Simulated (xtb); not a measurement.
# CH6SSn (SMILES S[CH2][SnH3]): GFN2-xTB (symmetry threshold 0.0001)

Wanted: the harmonic vibrations of CH6SSn. 

Program for the calculation: xtb 6.7.1.

3 further runs of the same task are left out: 3 set aside as unsound or not needed.

## Step 1: The system as given

CH6SSn has 9 atoms, charge 0, and is taken as a singlet. As SMILES, `S[CH2][SnH3]`. Geometry: optimised at GFN2-xTB. This is one conformer, not always the lowest.

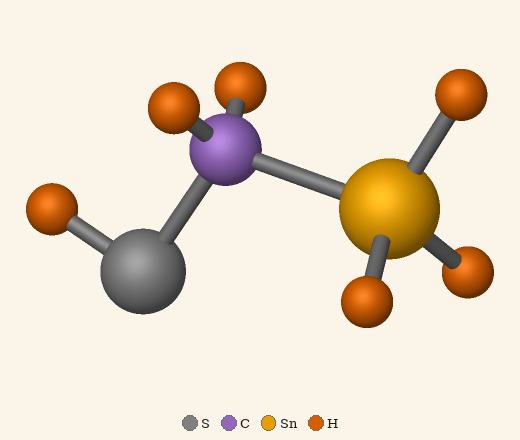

The structure, seen from a chosen angle (sulfur grey, carbon purple, tin amber, hydrogen orange).

## Step 2: The harmonic vibrations at GFN2-xTB (symmetry threshold 0.0001)

Input file detailed.inp:

```
$symmetry
   desy=0.0001
$end
```

Input file mol.coord:

```
$coord
     -3.588287554484     -0.002437746701     -1.457564657185  s
     -0.393762232588      1.159120210323     -0.928649212164  c
      1.650789153428     -1.359771330236      1.571685217851  sn
     -4.302736310422      1.866709260428     -2.982611434281  h
     -0.515309416924      3.035580457554     -0.103424710801  h
      0.558017227341      1.286336573033     -2.743806743912  h
      4.543544110483     -0.227655306234      1.979790471725  h
      1.830313135268     -4.216300237481      0.325845475669  h
      0.217431887899     -1.541562983425      4.338716695835  h
$end
```

On the command line:

```
xtb mol.coord -I detailed.inp --hess > run.log 2> xtb.err
```

Output:

```text
* xtb version 6.7.1
[...]
          :  # basis functions                  30          :
[...]
          :  # electrons                        20          :
[...]
          :  Hamiltonian                  GFN2-xTB          :
[...]
          :  net charge                          0          :
          :  unpaired electrons                  0          :
[...]
   *** convergence criteria satisfied after 12 iterations ***
[...]
         ::                     SUMMARY                     ::
         :::::::::::::::::::::::::::::::::::::::::::::::::::::
         :: total energy             -10.495256173464 Eh    ::
         :: gradient norm              0.000016490922 Eh/a0 ::
         :: HOMO-LUMO gap              4.389504302231 eV    ::
         ::.................................................::
         :: SCC energy               -10.563695137179 Eh    ::
         :: -> isotropic ES            0.006830050158 Eh    ::
         :: -> anisotropic ES         -0.001147387040 Eh    ::
         :: -> anisotropic XC          0.005054924075 Eh    ::
         :: -> dispersion             -0.004871189702 Eh    ::
         :: repulsion energy           0.068438963715 Eh    ::
         :: add. restraining           0.000000000000 Eh    ::
         :: total charge               0.000000000000 e     ::
         :::::::::::::::::::::::::::::::::::::::::::::::::::::
[...]
        10        2.0000           -0.3741750             -10.1818 (HOMO)
        11                         -0.2128638              -5.7923 (LUMO)
[...]
     #   Z          covCN         q      C6AA      α(0)
     1  16 s        2.070    -0.317   154.836    20.943
     2   6 c        3.696    -0.024    21.181     6.583
     3  50 sn       3.862     0.023   334.292    33.337
     4   1 h        0.923     0.150     1.391     1.845
     5   1 h        0.926     0.030     2.587     2.515
     6   1 h        0.926     0.030     2.587     2.515
     7   1 h        0.935     0.019     2.753     2.594
     8   1 h        0.936     0.045     2.383     2.414
     9   1 h        0.936     0.045     2.384     2.414
[...]
     #   Z sym  total        # sym  WBO       # sym  WBO       # sym  WBO
 ---------------------------------------------------------------------------
     1  16 s    1.948 --     2 c    1.037     4 h    0.953
     2   6 c    3.971 --     1 s    1.037     6 h    0.987     5 h    0.987
                             3 sn   0.720
     3  50 sn   2.953 --     9 h    0.765     8 h    0.765     7 h    0.763
                             2 c    0.720
     4   1 h    0.974 --     1 s    0.953
     5   1 h    0.999 --     2 c    0.987
     6   1 h    0.999 --     2 c    0.987
     7   1 h    0.996 --     3 sn   0.763
     8   1 h    0.998 --     3 sn   0.765
     9   1 h    0.998 --     3 sn   0.765
 ---------------------------------------------------------------------------
[...]
molecular dipole:
                 x           y           z       tot (Debye)
 q only:        0.717       0.088       0.234
   full:        0.336       0.703      -0.329       2.149
molecular quadrupole (traceless):
[...]
 projected vibrational frequencies (cm⁻¹)
eigval :       -0.00    -0.00    -0.00     0.00     0.00     0.00
eigval :       74.05   136.19   141.06   398.22   407.44   496.29
eigval :      654.35   702.36   711.52   729.71   744.72   855.15
eigval :     1047.89  1139.24  1412.54  1672.27  1858.66  1873.88
eigval :     2416.96  2987.62  2993.35
 reduced masses (amu)
   1: 62.65   2: 37.49   3: 85.08   4: 69.72   5:101.23   6: 21.53   7:  3.73   8:  2.16
   9: 41.87  10:  3.37  11: 12.30  12: 16.60  13:  3.24  14:  2.80  15:  5.32  16:  3.90
[...]
         ::                  THERMODYNAMIC                  ::
         :::::::::::::::::::::::::::::::::::::::::::::::::::::
         :: total free energy         -10.473157980388 Eh   ::
         ::.................................................::
         :: total energy              -10.495256173479 Eh   ::
         :: zero point energy           0.053430959236 Eh   ::
         :: G(RRHO) w/o ZPVE           -0.031332766145 Eh   ::
         :: G(RRHO) contrib.            0.022098193091 Eh   ::
         :::::::::::::::::::::::::::::::::::::::::::::::::::::
[...]
          | TOTAL ENERGY              -10.495256173479 Eh   |
          | TOTAL ENTHALPY            -10.434419023351 Eh   |
          | TOTAL FREE ENERGY         -10.473157980388 Eh   |
          | GRADIENT NORM               0.000016672867 Eh/α |
[...]
```

Standard error:

```text
normal termination of xtb
```

Wall time 0.76 s (1 thread of Intel Xeon at 2.50GHz (Skylake/Cascade Lake), shared host).

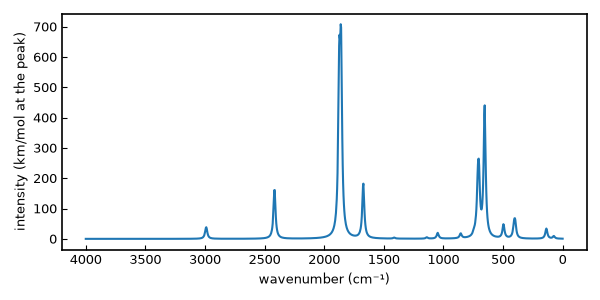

Harmonic infrared spectrum, unscaled, lines broadened by 10 cm⁻¹.

## Step 3: Outcome

Level: GFN2-xTB (symmetry threshold 0.0001).

| quantity | value |
| --- | --- |
| total energy | -10.49526 Eh |
| dipole moment | 2.15 D |
| HOMO energy | -10.18 eV |
| LUMO energy | -5.79 eV |
| HOMO–LUMO gap | 4.39 eV |
| dispersion energy | -12.79 kJ/mol |
| mean polarisability (D4 model) | 75.2 bohr³ |
| lowest harmonic wavenumber | 74 cm⁻¹ |
| highest harmonic wavenumber | 2993 cm⁻¹ |
| zero-point energy | 140.3 kJ/mol |

**Reading.** All 21 modes are real, so the shape is a minimum at this level.
